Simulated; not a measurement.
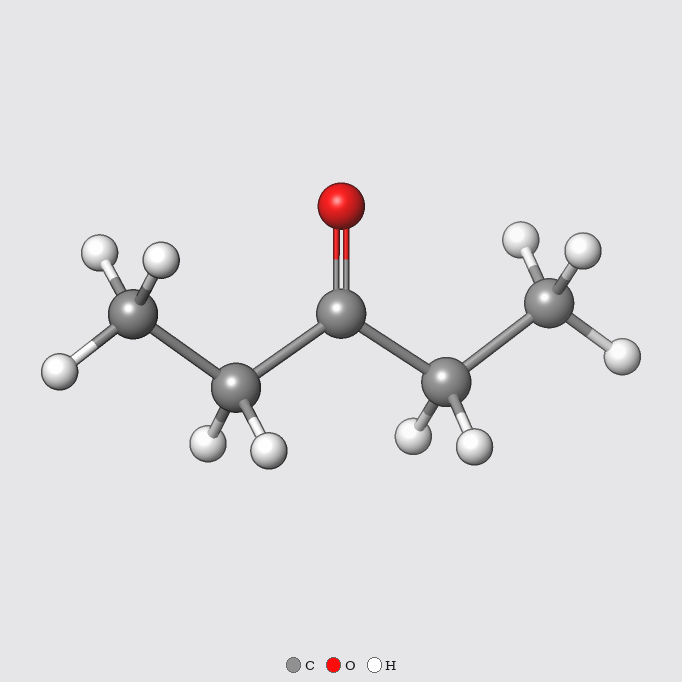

Starting geometry of the run.

Input file:

```yaml
crystal:
  periodic: [false, false, false]
  atoms:
    - {symbol: C, position_ang: [-2.248584, -1.109952, -0.496805]}
    - {symbol: C, position_ang: [-0.813068, -0.759337, -0.824256]}
    - {symbol: C, position_ang: [-0.132401, 0.073498, 0.238169]}
    - {symbol: O, position_ang: [-0.699225, 0.401516, 1.251144]}
    - {symbol: C, position_ang: [1.299305, 0.471155, -0.040699]}
    - {symbol: C, position_ang: [1.929651, 1.292549, 1.063307]}
    - {symbol: H, position_ang: [-2.309258, -1.672523, 0.435873]}
    - {symbol: H, position_ang: [-2.850160, -0.208997, -0.367902]}
    - {symbol: H, position_ang: [-2.692372, -1.710884, -1.292741]}
    - {symbol: H, position_ang: [-0.206973, -1.661264, -0.974477]}
    - {symbol: H, position_ang: [-0.741778, -0.211601, -1.771860]}
    - {symbol: H, position_ang: [1.311967, 1.010625, -0.995741]}
    - {symbol: H, position_ang: [1.867916, -0.447699, -0.229215]}
    - {symbol: H, position_ang: [1.368175, 2.212239, 1.233600]}
    - {symbol: H, position_ang: [2.958297, 1.556894, 0.811134]}
    - {symbol: H, position_ang: [1.935608, 0.741183, 2.004667]}
basis:
  gaussian: {orbitals: "6-31G*"}
hamiltonian: {xc: {name: BLYP}, dispersion: d3bj}
md: {timestep: 1 fs, n_steps: 50, ensemble: nvt_langevin, temperature: 1500, initial_velocities: maxwell_boltzmann, friction: 0.01, seed: 104}
```

It was started with:

```sh
dft run in.yaml --threads 2 --pin off --events-out ev --progress --plain --max-ram 22528MiB --backend cpu
```

Output (its end):

```
mean field -7389.71745134 eV, -271.5671074065 hartree, gradient 2.0e-5 eV, S^2 0.000000; 1 other end points of the search recorded, 0 dependent functions left out
the calculation of the forces begins
reference -7389.71775674 eV, -271.5671186295 hartree; 24, 24 occupied and 86, 86 virtual orbitals, 1410 factors
md step    50: t =    50.00 fs  T =  1098.0 K  F+E_penalty+E_count = -7390.35533988 eV  E_kin = 2.270810 eV  (51 SCF iters, 3 dispersion substeps)
Total energy: -7390.35564528 eV, -271.5905606009 hartree
Atom 0 at    -2.400801    -1.127790    -0.355550 Å, force    -2.828428     1.511522     0.814513 eV/Å
Atom 1 at    -0.933836    -0.985192    -0.732301 Å, force     0.810424     1.182182    -0.802884 eV/Å
Atom 2 at    -0.168356    -0.035963     0.170433 Å, force     0.224265    -1.774836     7.830741 eV/Å
Atom 3 at    -0.651481     0.158500     1.372884 Å, force     0.539428     0.061625    -3.676936 eV/Å
Atom 4 at     1.292321     0.503343     0.035517 Å, force    -2.527940     2.156901    -1.523351 eV/Å
Atom 5 at     1.849015     1.293751     1.239367 Å, force     1.196044     1.812463     0.289209 eV/Å
Atom 6 at    -2.818344    -1.516149     0.603706 Å, force     1.461451    -0.425394     0.084047 eV/Å
Atom 7 at    -2.844431    -0.060029    -0.235182 Å, force     0.651087    -1.173862    -0.609257 eV/Å
Atom 8 at    -3.070271    -1.645340    -1.082954 Å, force     0.776999     0.241395    -0.324175 eV/Å
Atom 9 at    -0.326659    -1.972671    -0.836973 Å, force    -0.821518     1.575053    -0.513159 eV/Å
Atom 10 at    -0.950467    -0.207451    -1.577813 Å, force     0.169588    -1.983539    -0.700602 eV/Å
Atom 11 at     0.889833     1.295558    -0.653002 Å, force     1.076837     0.240149    -0.603464 eV/Å
Atom 12 at     2.001405    -0.086607    -0.540059 Å, force     0.192183    -0.374107    -0.104570 eV/Å
Atom 13 at     1.046272     1.844946     1.873901 Å, force     1.097329    -1.322258    -0.933164 eV/Å
Atom 14 at     2.629132     2.191976     0.920320 Å, force    -1.693835    -2.162472     0.293374 eV/Å
Atom 15 at     2.462998     0.574654     1.818736 Å, force    -0.323915     0.435178     0.479677 eV/Å
Dipole moment:     0.186745    -0.085056    -0.480902 e Å
```

The calculation finished and met its thresholds.

Time and hardware: the calculation behind this (16 atoms in its input) took 84 s on 2 threads of AMD EPYC 7R13. The host was shared, so the time is rough. The program was a development build.
